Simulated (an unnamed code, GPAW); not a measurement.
# Ballistic transport through BN in line between two Pb chains, from relaxation to T(E)

Aim: the conductance of BN in line between two Pb chains after relaxation, and whether geometry, basis or functional moves it most.

Method: unnamed-code plane waves; relaxation of the junction with the lead ends held, in the first sound run; inputs show where later runs differ, in GPAW 26.7.0 and the unnamed code.

## Step 1: The structure

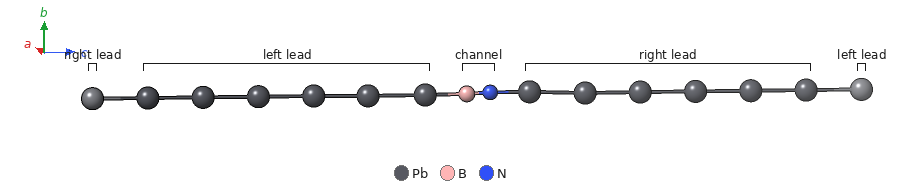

The cell as given, from the side, with the c axis across the page (lead dark grey, boron pink, nitrogen blue). Some periodic images of atoms are drawn too.

The cell holds 14 atoms: 12 Pb, 1 B and 1 N. Its edges and angles: a = 9.000 Å, b = 9.000 Å, c = 37.425 Å, α = 90.0°, β = 90.0°, γ = 90.0°. Regions: left lead, 6 atoms (6 Pb); channel, 2 atoms (1 B and 1 N); right lead, 6 atoms (6 Pb). Vacuum lies along a and b. The structure is stacked along c, and the current runs across the ab planes.

As a file:

```cif
data_structure
_symmetry_space_group_name_H-M 'P 1'
_symmetry_Int_Tables_number 1
_cell_length_a 9.0000
_cell_length_b 9.0000
_cell_length_c 37.4250
_cell_angle_alpha 90.000
_cell_angle_beta 90.000
_cell_angle_gamma 90.000
_cell_volume 3031.43
loop_
_atom_site_label
_atom_site_type_symbol
_atom_site_fract_x
_atom_site_fract_y
_atom_site_fract_z
_atom_site_occupancy
Pb1 Pb 0.50000 0.50000 0.03874 1
Pb2 Pb 0.50000 0.50000 0.11623 1
Pb3 Pb 0.50000 0.50000 0.19372 1
Pb4 Pb 0.50000 0.50000 0.27121 1
Pb5 Pb 0.50232 0.49674 0.34744 1
Pb6 Pb 0.49025 0.49882 0.42719 1
B7 B 0.50011 0.50171 0.48576 1
N8 N 0.49706 0.50884 0.51844 1
Pb9 Pb 0.50125 0.50913 0.57372 1
Pb10 Pb 0.50038 0.49829 0.65157 1
Pb11 Pb 0.50000 0.50000 0.72879 1
Pb12 Pb 0.50000 0.50000 0.80628 1
Pb13 Pb 0.50000 0.50000 0.88377 1
Pb14 Pb 0.50000 0.50000 0.96126 1
```

## Step 2: Relaxing the atoms

Transmission follows bond lengths closely, so the atoms between the held lead ends are relaxed first, from a slightly shaken start that lets symmetry break.

Input file input.yaml:

```yaml
crystal:
  lattice:
    - [9.0, 0.0, 0.0]
    - [0.0, 9.0, 0.0]
    - [0.0, 0.0, 37.425]
  atoms:
    - { symbol: Pb, position: [0.5, 0.5, 0.038744155] }
    - { symbol: Pb, position: [0.5, 0.5, 0.1162324649] }
    - { symbol: Pb, position: [0.5, 0.5, 0.1937207749] }
    - { symbol: Pb, position: [0.5, 0.5, 0.2712090848] }
    - { symbol: Pb, position: [0.5023183992, 0.4967350861, 0.3474360799] }
    - { symbol: Pb, position: [0.4902500981, 0.4988225595, 0.42718579] }
    - { symbol: B, position: [0.5001102421, 0.5017061468, 0.4857607788] }
    - { symbol: "N", position: [0.4970595138, 0.5088409557, 0.5184393521] }
    - { symbol: Pb, position: [0.5012451769, 0.5091319361, 0.5737227102] }
    - { symbol: Pb, position: [0.5003809817, 0.4982937349, 0.6515707627] }
    - { symbol: Pb, position: [0.5, 0.5, 0.7287909152] }
    - { symbol: Pb, position: [0.5, 0.5, 0.8062792251] }
    - { symbol: Pb, position: [0.5, 0.5, 0.8837675351] }
    - { symbol: Pb, position: [0.5, 0.5, 0.961255845] }
kpoints:
  mp_grid: { grid: [1, 1, 2] }
hamiltonian:
  xc: pbe
scf:
  occupations: { method: fermi_dirac, width: 0.1 }
relax:
  f_tol: 0.03
  max_steps: 80
  constraints: [{ sites: [0, 1, 2, 3, 10, 11, 12, 13] }]
```

The run is started by

```console
> dft run input.yaml --threads 4 --pin off --max-ram 8192MiB --backend cpu --events-out ev --progress --plain --runs-dir out
```

Numbers of over 12 decimals in the logs are rounded to 6 here.

Output:

```text
Engine: dft, aarch64-unknown-linux-gnu
Pseudopotentials: kind: paw
Pseudopotential: Pb, paw, valence charge 14, recommended cutoff 420 eV (normal), Pb.paw
Pseudopotential: B, paw, valence charge 3, recommended cutoff 420 eV (normal), B.paw
Pseudopotential: N, paw, valence charge 5, recommended cutoff 420 eV (normal), N.paw
Functional definition: PBE
  parameter kappa = 0.804
  parameter beta = 0.066725
  exchange = pbe_x(kappa = kappa, mu = beta*pi^2/3)
  correlation = pbe_c(beta = beta)
Crystal: 14 atoms, lattice volume = 3031.425 Å³
Basis set: ecut = 420 eV, 59121 PW (Γ), exchange–correlation on 128×128×512 points (8 copies of the dense FFT grid, shifted against one another)
Bands: 106, of which v1, the nominal top of the filled ones, is band 88 counted from 1 (87 counted from 0)
Symmetry: 1 space group operations
Space group: P1 (ITA 1), of the structure as read, at distance tolerance 1.4e-4 Å
k-points: 2
Non-local potential: Pb, projectors of the file, l = 0: 2, l = 1: 2, l = 2: 2, l = 3: 2
Non-local potential: B, projectors of the file, l = 0: 2, l = 1: 2, l = 2: 1
Non-local potential: N, projectors of the file, l = 0: 2, l = 1: 2, l = 2: 1
PAW form: soft (Blöchl's): semilocal exchange-correlation on the pseudo side does not see the compensation charge
PAW one-centre angular grid: Pb, 590 points (default); XC on 64 Gauss nodes
PAW one-centre angular grid: B, 110 points (default); XC on 64 Gauss nodes
PAW one-centre angular grid: N, 110 points (default); XC on 64 Gauss nodes
Initial density: superposition of atomic densities (neutral atoms: chi_scale 0, normalization atom), corrected by the library's trained network
Initial wavefunctions: pseudopotential atomic-orbital guess
Functional: x = pbe(κ = 0.804, μ = 0.219515), c = pbe(β = 0.066725)
SCF iter   1: F=—  HF=-143400.058968 eV  |F-HF|=—  |Δ(HF+E_count)|=         —  Δρ=5.24e-3  dr2=2.22e1  ethr=1.77e-3  ⟨swp⟩=7.0  Hψ=835  notcnv=0
preconditioner: auto → LDOS  [metal: Δε(μ)=0.084 eV  Ē_g=4.226 eV  σ=0.100 eV  W_gap=0.20  n_scr=264 (ndim 8)  ℏωp=4.3 eV  f_vac=0.716  D(μ)=17.60/eV (n_scr^D=60)  β→1.0]
SCF iter   2: F=—  HF=-143399.550666 eV  |F-HF|=—  |Δ(HF+E_count)|=   5.08e-1  Δρ=3.02e-3  dr2=9.89e-1  ethr=1.77e-3  ⟨swp⟩=4.0  Hψ=472  notcnv=0
SCF iter   3: F=—  HF=-143399.457508 eV  |F-HF|=—  |Δ(HF+E_count)|=   9.32e-2  Δρ=1.27e-3  dr2=1.39e-1  ethr=5.62e-4  ⟨swp⟩=3.0  Hψ=429  notcnv=0
SCF iter   4: F=—  HF=-143399.435623 eV  |F-HF|=—  |Δ(HF+E_count)|=   2.19e-2  Δρ=2.72e-4  dr2=9.72e-3  ethr=7.89e-5  ⟨swp⟩=2.0  Hψ=364  notcnv=0
SCF iter   5: F=—  HF=-143399.436581 eV  |F-HF|=—  |Δ(HF+E_count)|=   9.59e-4  Δρ=1.31e-4  dr2=1.72e-3  ethr=5.52e-6  ⟨swp⟩=3.0  Hψ=425  notcnv=0
SCF iter   6: F=—  HF=-143399.436542 eV  |F-HF|=—  |Δ(HF+E_count)|=   3.89e-5  Δρ=4.81e-5  dr2=1.58e-4  ethr=9.75e-7  ⟨swp⟩=2.0  Hψ=385  notcnv=0
SCF iter   7: F=-143399.436535 eV  HF=-143399.436538 eV  |F-HF|=2.10e-6  |Δ(HF+E_count)|=   4.80e-6  Δρ=1.33e-5  dr2=1.53e-5  ethr=1.28e-8  ⟨swp⟩=5.0  Hψ=1013  notcnv=0
SCF 1 converged in 7 iterations: F = -143399.436535 eV  dr2 = 1.53e-5
  greatest PAW one-centre occupation: 0.980 electrons in one spin orbital (limit 2), on the Pb atom at site 8 (counted from 0), in its partial waves of l = 2
relax step   1: F+E_penalty+E_count = -143399.43653541 eV  Δ(F+E_penalty+E_count) = +0.000e0 eV  max|allowed force component| = 3.523e0 eV/Å  Δτ_max = 0.0000 Å  (7 SCF iters, dr2 threshold 2.25e-5 eV, accepted)
Initial density: handed on by an earlier stage of this run
Initial wavefunctions: those handed on with the density
iter 1 solved again at ethr=1.99e-4 eV; its pass at ethr=3.10e-3 eV (dr2=3.50e-1 eV) is discarded
SCF iter   1: F=—  HF=-143399.771414 eV  |F-HF|=—  |Δ(HF+E_count)|=         —  Δρ=2.68e-3  dr2=3.54e-1  ethr=1.99e-4  ⟨swp⟩=1.0  Hψ=925  notcnv=0
preconditioner: auto → LDOS  [metal: Δε(μ)=0.046 eV  Ē_g=3.877 eV  σ=0.100 eV  W_gap=0.11  n_scr=264 (ndim 8)  ℏωp=4.2 eV  f_vac=0.708  D(μ)=16.91/eV (n_scr^D=58)  β→1.0]
SCF iter   2: F=—  HF=-143399.731199 eV  |F-HF|=—  |Δ(HF+E_count)|=   4.02e-2  Δρ=1.40e-3  dr2=7.53e-2  ethr=1.99e-4  ⟨swp⟩=2.0  Hψ=422  notcnv=0
SCF iter   3: F=—  HF=-143399.717760 eV  |F-HF|=—  |Δ(HF+E_count)|=   1.34e-2  Δρ=3.80e-4  dr2=9.17e-3  ethr=4.28e-5  ⟨swp⟩=2.0  Hψ=422  notcnv=0
SCF iter   4: F=—  HF=-143399.716449 eV  |F-HF|=—  |Δ(HF+E_count)|=   1.31e-3  Δρ=1.08e-4  dr2=7.84e-4  ethr=5.21e-6  ⟨swp⟩=2.0  Hψ=390  notcnv=0
SCF iter   5: F=—  HF=-143399.716461 eV  |F-HF|=—  |Δ(HF+E_count)|=   1.19e-5  Δρ=3.77e-5  dr2=1.48e-4  ethr=4.46e-7  ⟨swp⟩=2.0  Hψ=391  notcnv=0
SCF iter   6: F=-143399.716468 eV  HF=-143399.716474 eV  |F-HF|=6.65e-6  |Δ(HF+E_count)|=   1.32e-5  Δρ=1.15e-5  dr2=1.19e-5  ethr=5.68e-8  ⟨swp⟩=2.5  Hψ=839  notcnv=0
SCF 2 converged in 6 iterations: F = -143399.716468 eV  dr2 = 1.19e-5
relax step   2: F+E_penalty+E_count = -143399.71646782 eV  Δ(F+E_penalty+E_count) = -2.799e-1 eV  max|allowed force component| = 8.750e-1 eV/Å  Δτ_max = 0.1941 Å  (6 SCF iters, dr2 threshold 1.00e-4 eV, accepted)
SCF iter   1: F=—  HF=-143399.893415 eV  |F-HF|=—  |Δ(HF+E_count)|=         —  Δρ=1.45e-3  dr2=1.53e-1  ethr=2.38e-3  ⟨swp⟩=5.5  Hψ=510  notcnv=0
preconditioner: auto → LDOS  [metal: Δε(μ)=0.125 eV  Ē_g=3.856 eV  σ=0.100 eV  W_gap=0.28  n_scr=264 (ndim 8)  ℏωp=4.2 eV  f_vac=0.708  D(μ)=15.63/eV (n_scr^D=38)  β→1.0]
SCF iter   2: F=—  HF=-143399.883914 eV  |F-HF|=—  |Δ(HF+E_count)|=   9.50e-3  Δρ=9.18e-4  dr2=4.25e-2  ethr=8.67e-5  ⟨swp⟩=2.0  Hψ=418  notcnv=0
SCF iter   3: F=—  HF=-143399.877563 eV  |F-HF|=—  |Δ(HF+E_count)|=   6.35e-3  Δρ=2.27e-4  dr2=3.03e-3  ethr=2.41e-5  ⟨swp⟩=2.0  Hψ=375  notcnv=0
SCF iter   4: F=—  HF=-143399.877353 eV  |F-HF|=—  |Δ(HF+E_count)|=   2.10e-4  Δρ=5.24e-5  dr2=2.10e-4  ethr=1.72e-6  ⟨swp⟩=2.0  Hψ=372  notcnv=0
SCF iter   5: F=-143399.877388 eV  HF=-143399.877398 eV  |F-HF|=1.02e-5  |Δ(HF+E_count)|=   4.44e-5  Δρ=2.32e-5  dr2=2.81e-5  ethr=2.72e-8  ⟨swp⟩=4.0  Hψ=965  notcnv=0
SCF 3 converged in 5 iterations: F = -143399.877388 eV  dr2 = 2.81e-5
relax step   3: F+E_penalty+E_count = -143399.87738756 eV  Δ(F+E_penalty+E_count) = -1.609e-1 eV  max|allowed force component| = 5.694e-1 eV/Å  Δτ_max = 0.1950 Å  (5 SCF iters, dr2 threshold 4.79e-5 eV, accepted)
[... from here on, the SCF cycles and remarks between the steps are left out ...]
relax step   4: F+E_penalty+E_count = -143400.05654765 eV  Δ(F+E_penalty+E_count) = -1.792e-1 eV  max|allowed force component| = 4.894e-1 eV/Å  Δτ_max = 0.1950 Å  (6 SCF iters, dr2 threshold 2.03e-5 eV, accepted)
relax step   5: F+E_penalty+E_count = -143400.21283689 eV  Δ(F+E_penalty+E_count) = -1.563e-1 eV  max|allowed force component| = 2.517e-1 eV/Å  Δτ_max = 0.1949 Å  (6 SCF iters, dr2 threshold 1.00e-4 eV, accepted)
relax step   6: F+E_penalty+E_count = -143400.33193144 eV  Δ(F+E_penalty+E_count) = -1.191e-1 eV  max|allowed force component| = 2.487e-1 eV/Å  Δτ_max = 0.1936 Å  (6 SCF iters, dr2 threshold 1.68e-5 eV, accepted)
relax step   7: F+E_penalty+E_count = -143400.39760864 eV  Δ(F+E_penalty+E_count) = -6.568e-2 eV  max|allowed force component| = 2.807e-1 eV/Å  Δτ_max = 0.1975 Å  (6 SCF iters, dr2 threshold 1.64e-5 eV, accepted)
relax step   8: F+E_penalty+E_count = -143400.43840823 eV  Δ(F+E_penalty+E_count) = -4.080e-2 eV  max|allowed force component| = 2.845e-1 eV/Å  Δτ_max = 0.1948 Å  (5 SCF iters, dr2 threshold 7.69e-5 eV, accepted)
relax step   9: F+E_penalty+E_count = -143400.46031128 eV  Δ(F+E_penalty+E_count) = -2.190e-2 eV  max|allowed force component| = 1.440e-1 eV/Å  Δτ_max = 0.2000 Å  (5 SCF iters, dr2 threshold 8.10e-5 eV, accepted)
relax step  10: F+E_penalty+E_count = -143400.46881627 eV  Δ(F+E_penalty+E_count) = -8.505e-3 eV  max|allowed force component| = 8.736e-2 eV/Å  Δτ_max = 0.1513 Å  (6 SCF iters, dr2 threshold 5.32e-6 eV, accepted)
relax step  11: F+E_penalty+E_count = -143400.46870761 eV  Δ(F+E_penalty+E_count) = +1.087e-4 eV  max|allowed force component| = 2.957e-1 eV/Å  Δτ_max = 0.1951 Å  (7 SCF iters, dr2 threshold 1.96e-6 eV, rejected (line search))
relax step  12: F+E_penalty+E_count = -143400.46881729 eV  Δ(F+E_penalty+E_count) = -1.013e-6 eV  max|allowed force component| = 8.713e-2 eV/Å  Δτ_max = 0.0000 Å  (8 SCF iters, accepted)
relax step  13: F+E_penalty+E_count = -143400.46874539 eV  Δ(F+E_penalty+E_count) = +7.189e-5 eV  max|allowed force component| = 2.958e-1 eV/Å  Δτ_max = 0.1951 Å  (7 SCF iters, dr2 threshold 2.79e-6 eV, rejected (line search))
relax step  14: F+E_penalty+E_count = -143400.47200292 eV  Δ(F+E_penalty+E_count) = -3.186e-3 eV  max|allowed force component| = 5.245e-2 eV/Å  Δτ_max = 0.0939 Å  (8 SCF iters, accepted)
relax step  15: F+E_penalty+E_count = -143400.47297266 eV  Δ(F+E_penalty+E_count) = -9.697e-4 eV  max|allowed force component| = 2.133e-2 eV/Å  Δτ_max = 0.0990 Å  (7 SCF iters, dr2 threshold 9.97e-7 eV, accepted)
relax step  16: F+E_penalty+E_count = -143400.47297277 eV  Δ(F+E_penalty+E_count) = -1.062e-7 eV  max|allowed force component| = 2.139e-2 eV/Å  Δτ_max = 0.0000 Å  (3 SCF iters, accepted)
SCF iter   1: F=—  HF=-143400.475313 eV  |F-HF|=—  |Δ(HF+E_count)|=         —  Δρ=5.44e-4  dr2=9.85e-3  ethr=2.99e-5  ⟨swp⟩=3.0  Hψ=508  notcnv=0
preconditioner: auto → LDOS  [metal: Δε(μ)=0.146 eV  Ē_g=3.822 eV  σ=0.100 eV  W_gap=0.34  n_scr=264 (ndim 8)  ℏωp=4.2 eV  f_vac=0.703  D(μ)=15.43/eV (n_scr^D=38)  β→1.0]
SCF iter   2: F=—  HF=-143400.473900 eV  |F-HF|=—  |Δ(HF+E_count)|=   1.41e-3  Δρ=3.55e-4  dr2=4.89e-3  ethr=5.59e-6  ⟨swp⟩=3.0  Hψ=425  notcnv=0
SCF iter   3: F=—  HF=-143400.472646 eV  |F-HF|=—  |Δ(HF+E_count)|=   1.25e-3  Δρ=8.63e-5  dr2=2.83e-4  ethr=2.78e-6  ⟨swp⟩=3.0  Hψ=381  notcnv=0
SCF iter   4: F=—  HF=-143400.472624 eV  |F-HF|=—  |Δ(HF+E_count)|=   2.21e-5  Δρ=2.08e-5  dr2=1.75e-5  ethr=1.61e-7  ⟨swp⟩=3.0  Hψ=404  notcnv=0
SCF iter   5: F=—  HF=-143400.473181 eV  |F-HF|=—  |Δ(HF+E_count)|=   5.57e-4  Δρ=4.90e-6  dr2=1.38e-6  ethr=9.96e-9  ⟨swp⟩=2.0  Hψ=395  notcnv=0
SCF iter   6: F=—  HF=-143400.473181 eV  |F-HF|=—  |Δ(HF+E_count)|=   6.26e-7  Δρ=2.05e-6  dr2=2.09e-7  ethr=7.82e-10  ⟨swp⟩=2.0  Hψ=391  notcnv=0
SCF iter   7: F=-143400.473181 eV  HF=-143400.473181 eV  |F-HF|=1.92e-9  |Δ(HF+E_count)|=   5.57e-8  Δρ=5.14e-7  dr2=1.90e-8  ethr=5.68e-11  ⟨swp⟩=5.0  Hψ=814  notcnv=0
SCF 17 converged in 7 iterations: F = -143400.473181 eV  dr2 = 1.90e-8
relax step  17: F+E_penalty+E_count = -143400.47318140 eV  Δ(F+E_penalty+E_count) = -2.086e-4 eV  max|allowed force component| = 2.866e-2 eV/Å  Δτ_max = 0.0325 Å  (7 SCF iters, accepted)
SCF converged after 7 iterations
Free energy (F): -143400.473181 eV
Harris-Foulkes:  -143400.473181 eV  (|F-HF|=1.92e-9)
Internal energy: -143399.943149 eV  (E = F + TS)
E sigma→0 (E₀):  -143400.208165 eV
Entropy (-TS):   -0.530033 eV (-37.859 meV/atom)
Fermi energy:    -2.209308 eV
--- Per-component energies (eV) ---
  E_band       = -2687.909142
  E_kinetic    = 3626.858241
  E_local      = -35135.660746  (includes V_loc(G=0)·N_el)
  E_nonlocal   = 4254.364134
  E_hartree    = 15142.297310
  E_xc         = -2715.540316
  E_vxc        = -1668.433480  (∫ρ·V_xc dr)
  E_paw        = -125078.934402  (= ΣΔE_a)
  E_vpaw       = -4049.631347  (= ΣTr[D̂ρ^β])
  E_aug_tail   = 0.000673  (compensation charges beyond the density's cutoff)
  E_ewald      = -3493.328041
  E_smearing   = -0.530033  (= −TS)
  E_closure    = 0.000000  (closes the sum)
  Σ components = -143400.473181   (vs F -143400.473181, Δ=0.00e0)
--- Forces (eV/Å), atoms counted from 1 ---
  atom   1  Pb     0.03787126     0.00385228    -0.13120042
  atom   2  Pb    -0.00133922     0.00229153    -0.01219289
  atom   3  Pb     0.01160376    -0.00074502     0.06059058
  atom   4  Pb    -0.03838967    -0.00482566     0.51086551
  atom   5  Pb    -0.00273673    -0.00642995    -0.01851115
  atom   6  Pb    -0.00026337     0.00540061     0.00027302
  atom   7  B     -0.00398146     0.01228555    -0.01922048
  atom   8  N      0.00922948    -0.00835392     0.02866405
  atom   9  Pb     0.00134248    -0.00618543    -0.00671787
  atom  10  Pb    -0.00065869    -0.00376251    -0.00348160
  atom  11  Pb    -0.00195749    -0.00102147    -0.44710227
  atom  12  Pb    -0.01774695    -0.00057404    -0.19353530
  atom  13  Pb     0.01231328     0.00184756     0.17659678
  atom  14  Pb    -0.00530843     0.00625676     0.05492390
  max |Σ_I F_I| component: 4.82e-5 eV/Å
--- Relaxed structure (17 steps of the walk, 15 accepted, 0 SCFs on fresh bases) ---
  F+E_penalty+E_count = -143400.47318140 eV   max|allowed force component| = 2.866e-2 eV/Å
  atoms:
    - { symbol: Pb, position: [0.5, 0.5, 0.038744155] }
    - { symbol: Pb, position: [0.5, 0.5, 0.1162324649] }
    - { symbol: Pb, position: [0.5, 0.5, 0.1937207749] }
    - { symbol: Pb, position: [0.5, 0.5, 0.271209] }
    - { symbol: Pb, position: [0.591752, 0.520314, 0.347122] }
    - { symbol: Pb, position: [0.383633, 0.480097, 0.411783] }
    - { symbol: B, position: [0.494142, 0.506974, 0.469935] }
    - { symbol: N, position: [0.512375, 0.515393, 0.504246] }
    - { symbol: Pb, position: [0.599230, 0.564963, 0.555995] }
    - { symbol: Pb, position: [0.535149, 0.527446, 0.651728] }
    - { symbol: Pb, position: [0.5, 0.5, 0.7287909152] }
    - { symbol: Pb, position: [0.5, 0.5, 0.8062792251] }
    - { symbol: Pb, position: [0.5, 0.5, 0.8837675351] }
    - { symbol: Pb, position: [0.5, 0.5, 0.961256] }
```

Wall time 2.7 min (4 threads of Arm Neoverse V1, shared host); peak memory 3.6 GiB; 11 min of CPU time.

Step by step:

| step | energy less that of the first step (eV) | largest force component (eV/Å) |
| --- | --- | --- |
| 1 | 0.0000 | 3.5226 |
| 2 | -0.2799 | 0.8750 |
| 3 | -0.4409 | 0.5694 |
| 4 | -0.6200 | 0.4894 |
| 5 | -0.7763 | 0.2517 |
| 6 | -0.8954 | 0.2487 |
| 7 | -0.9611 | 0.2807 |
| 8 | -1.0019 | 0.2845 |
| 9 | -1.0238 | 0.1440 |
| 10 | -1.0323 | 0.0874 |
| 11 | -1.0322 | 0.2957 |
| 12 | -1.0323 | 0.0871 |
| 13 | -1.0322 | 0.2958 |
| 14 | -1.0355 | 0.0524 |
| 15 | -1.0364 | 0.0213 |
| 16 | -1.0364 | 0.0214 |
| 17 | -1.0366 | 0.0287 |

Relaxation steps 11, 13 were tried and not accepted.

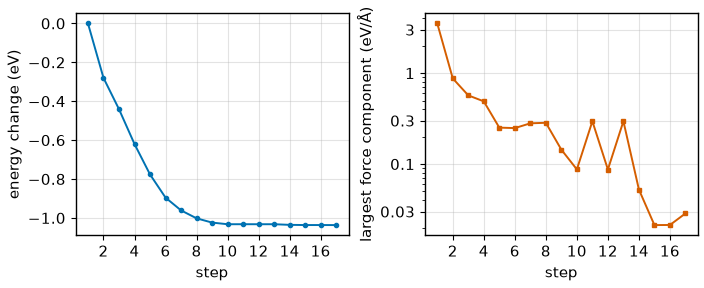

Energy and largest force along the relaxation.

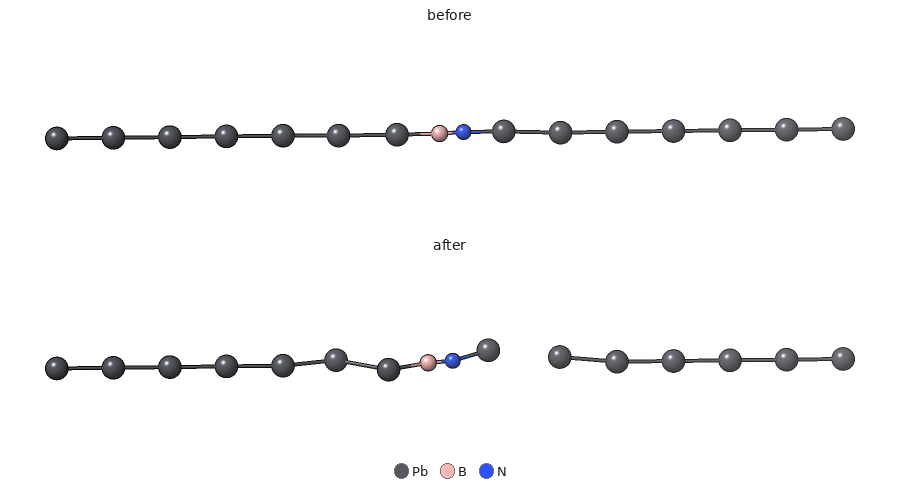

The structure before and after the relaxation, drawn at the same scale.

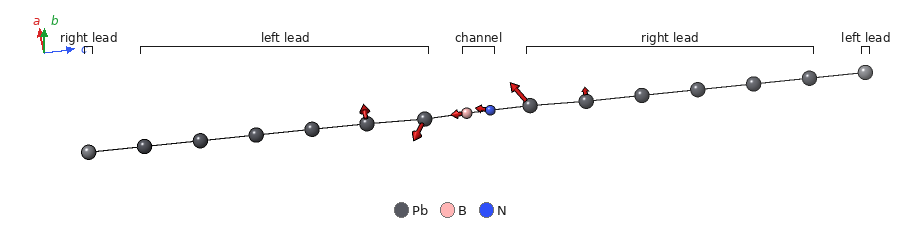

Displacements in the relaxation, scaled; the longest in the cell stands for 1.21 Å. Some periodic images of atoms are drawn too.

The atoms that moved most (Å):

| atom | dx | dy | dz | length |
| --- | --- | --- | --- | --- |
| Pb9 | 0.882 | 0.502 | -0.663 | 1.213 |
| Pb6 | -0.960 | -0.169 | -0.576 | 1.132 |
| Pb5 | 0.805 | 0.212 | -0.012 | 0.832 |
| B7 | -0.054 | 0.047 | -0.592 | 0.597 |
| N8 | 0.138 | 0.059 | -0.531 | 0.552 |
| Pb10 | 0.313 | 0.262 | 0.006 | 0.408 |

Numbers from this step:

| Item | Value |
| --- | --- |
| free energy | -143400.4732 eV |
| smearing term TS | 0.5300 eV |
| symmetry operations | 1 |

The relaxation lowered the energy of the cell by 1.04 eV.

(Part 1 of 4 ends here.)

[Logs are printed without paths, hosts, clocks, repeated set-up lines and the standing remarks that a program may print on its own settings, such as how far it seeks lower states.]

[Hosts, paths, dates, database ids (printed as entryN), source tags and the programs' standing remarks are cut or masked in the printed files.]
